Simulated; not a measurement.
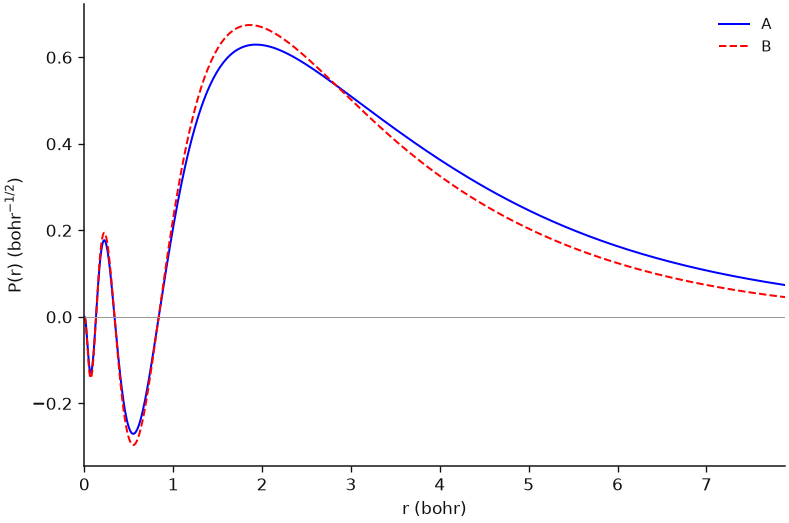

The neutral rutherfordium atom was computed in two configurations: [Rn] 5f14 6d2 7p2; [Rn] 5f14 6d2 7s2. Level of theory: scalar-relativistic Kohn-Sham, r2SCAN, spin-unpolarised, spherical densities, finite nucleus. Computed with the in-house radial solver.

The plot shows P(r) = r R(r) of the 6d orbital in both runs (large components where relativistic).

> Which curve belongs to which run?

A is [Rn] 5f14 6d2 7s2 (⟨r⟩ = 2.81 bohr, eigenvalue −2.05 eV); B is [Rn] 5f14 6d2 7p2 (⟨r⟩ = 2.56 bohr, eigenvalue −4.65 eV). The orbital is smaller where the other electrons screen the nucleus less.

Timing: two timed runs behind this took 0.24 s of wall time each, on one thread of Arm Neoverse N1. The hosts were shared with other jobs, which can slow a run.
